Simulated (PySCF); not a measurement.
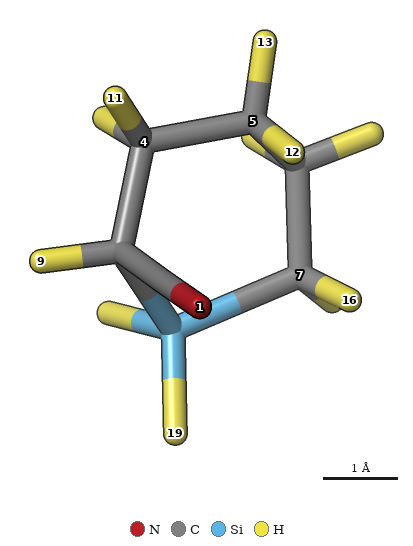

The input geometry (stick view, seen at a tilt; atoms are numbered from 1 in the order of the input). Bond lengths as drawn: C–C 1.43 to 1.54 Å, C–H 1.09 Å, C–N 1.15 Å, C–Si 1.90 to 1.92 Å and H–Si 1.46 to 1.47 Å.

# NMR shielding calculation, with input and output: C6H11NSi

C6H11NSi, computed with GIAO PBE0/pcSseg-1 NMR shielding, non-relativistic, gas phase (PySCF 2.14.0).

The geometry comes from this level: GFN2-xTB. Figures and captions count atoms from 1; the log counts them from 0 in places.

## Input file
```
{"job": {"kind": "nmr", "xc": "PBE0", "basis": "pcSseg-1", "pop": true}, "charge": 0, "multiplicity": 1}
N      2.135920     0.152068     2.368747
C      1.862991     0.218368     1.258317
C      1.487726     0.303683    -0.119260
C      0.908074    -1.035894    -0.596070
C     -0.380030    -1.412491     0.133988
C     -1.567073    -0.521424    -0.226747
C     -1.410714     0.905847     0.300973
Si     0.186075     1.700760    -0.342492
H      2.392345     0.532911    -0.691161
H      0.714194    -0.972938    -1.670229
H      1.648376    -1.826426    -0.438174
H     -0.207018    -1.366490     1.212472
H     -0.629144    -2.446825    -0.116573
H     -1.684823    -0.500862    -1.313523
H     -2.476099    -0.962836     0.191136
H     -1.393292     0.877536     1.392695
H     -2.284613     1.493787     0.018692
H      0.109400     1.980138    -1.782395
H      0.577900     2.890338     0.412142
```

The first line tells a small driver script what to run in PySCF; the rest is the geometry in Å.

Launch command:
```bash
OMP_NUM_THREADS=1 python <driver script> task.json out
```

## Output
```
coarse grid: 16024 points
cycle   1  E = -578.8659244425  dE =  9.122e-01  |g| = 5.183e-01  |ddm| = 3.919e+00
cycle   2  E = -578.7444721605  dE =  1.215e-01  |g| = 9.103e-01  |ddm| = 1.268e+00
cycle   3  E = -578.9285748313  dE = -1.841e-01  |g| = 1.810e-01  |ddm| = 8.250e-01
cycle   4  E = -578.9355449392  dE = -6.970e-03  |g| = 5.114e-02  |ddm| = 1.648e-01
cycle   5  E = -578.9361360460  dE = -5.911e-04  |g| = 9.971e-03  |ddm| = 5.536e-02
cycle   6  E = -578.9361594043  dE = -2.336e-05  |g| = 2.154e-03  |ddm| = 1.282e-02
cycle   7  E = -578.9361606115  dE = -1.207e-06  |g| = 4.260e-04  |ddm| = 3.084e-03
final grid: 149264 points
cycle   8  E = -578.9842827966  dE = -5.329e-05  |g| = 8.298e-03  |ddm| = 3.468e-02
cycle   9  E = -578.9842742546  dE =  8.542e-06  |g| = 1.014e-02  |ddm| = 1.650e-02
cycle  10  E = -578.9843005926  dE = -2.634e-05  |g| = 7.440e-04  |ddm| = 9.369e-03
cycle  11  E = -578.9843007021  dE = -1.095e-07  |g| = 3.120e-04  |ddm| = 1.065e-03
cycle  12  E = -578.9843007166  dE = -1.448e-08  |g| = 1.783e-04  |ddm| = 3.408e-04
cycle  13  E = -578.9843007232  dE = -6.622e-09  |g| = 3.634e-05  |ddm| = 1.389e-04
cycle  14  E = -578.9843007235  dE = -3.140e-10  |g| = 5.043e-06  |ddm| = 4.080e-05
```

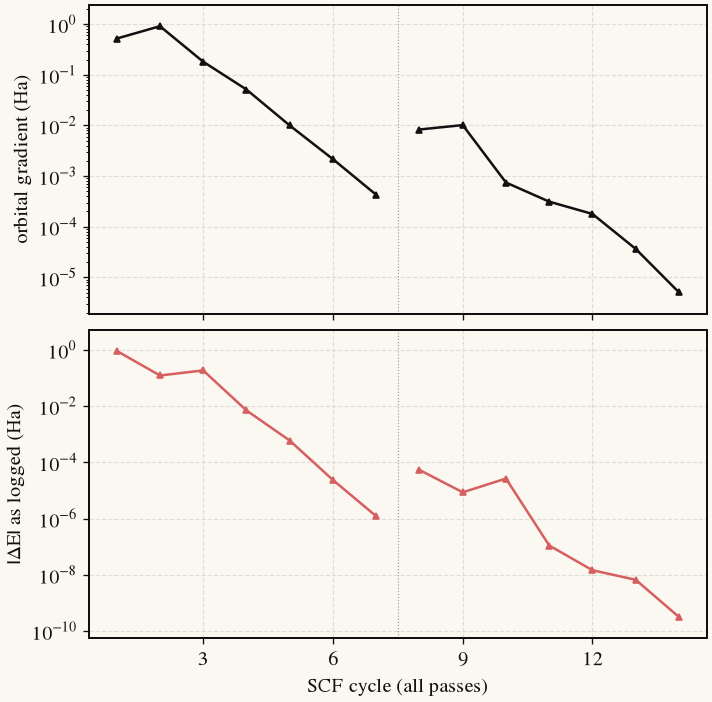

Convergence of the self-consistent field: orbital gradient and size of the energy change against the SCF cycle. The dotted line marks the change from a coarse to the final integration grid. The first 7 cycles use a coarse grid, the final grid takes over at cycle 8, and the field converges after 14 cycles in all.

```
converged SCF energy = -578.9843007235

GIAO shielding tensors (ppm)
atom      isotropic    diamagn.    paramagn.     s11        s22        s33       span
  0 N      -30.696     340.818    -371.513   -206.492   -177.306    291.712    498.204
  1 C       60.379     260.593    -200.214    -60.899    -50.452    292.489    353.388
  2 C      176.673     254.138     -77.464    160.398    179.463    190.159     29.761
  3 C      155.235     246.842     -91.607    148.480    157.414    159.812     11.332
  4 C      158.638     248.357     -89.719    152.435    159.105    164.374     11.939
  5 C      157.965     247.459     -89.494    149.703    156.941    167.251     17.548
  6 C      177.748     251.813     -74.065    160.471    180.976    191.798     31.327
  7 Si     389.250     879.565    -490.314    375.963    378.336    413.452     37.489
  8 H       29.714      28.896       0.818     24.921     27.267     36.953     12.032
  9 H       30.255      31.189      -0.934     26.893     27.926     35.947      9.055
 10 H       29.427      30.124      -0.696     24.078     27.835     36.369     12.291
 11 H       29.839      32.235      -2.395     26.668     28.947     33.903      7.235
 12 H       30.024      30.420      -0.396     24.443     28.232     37.397     12.955
 13 H       30.404      31.117      -0.713     26.821     28.484     35.906      9.085
 14 H       29.498      30.008      -0.510     23.837     27.850     36.806     12.969
 15 H       30.501      31.372      -0.871     27.579     27.724     36.200      8.621
 16 H       30.727      29.549       1.177     25.622     27.800     38.758     13.136
 17 H       27.485      29.154      -1.669     24.397     25.015     33.043      8.646
 18 H       27.421      28.613      -1.191     24.035     25.078     33.151      9.116
```

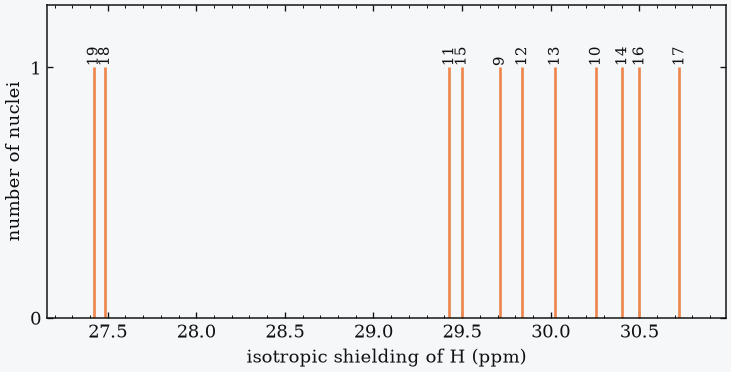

Isotropic shieldings of the hydrogen nuclei in this fixed geometry, labelled by atom number; shielding grows to the right, so chemical shift grows to the left. The least shielded is H19 (27.4 ppm), the most shielded H17 (30.7 ppm).

## Summary

| quantity | value |
| --- | --- |
| outcome | converged |
| total energy | −578.984301 hartree |
| HOMO | −8.19 eV |
| LUMO | 0.52 eV |
| dipole moment | 4.07 D |
| isotropic shielding, N | −30.7 ppm |
| isotropic shielding, C | 60.4 to 177.7 ppm |
| isotropic shielding, Si | 389.3 ppm |
| isotropic shielding, H | 27.4 to 30.7 ppm |
| hardware | 1 CPU thread, shared host |
| wall time | 28 s |
| peak memory | 0.84 GiB |

## Remarks

Settings chosen away from the usual ones: PBE0/pcSseg-1.

Hardware used: one thread of Arm Neoverse V2. The machine was shared with other jobs.
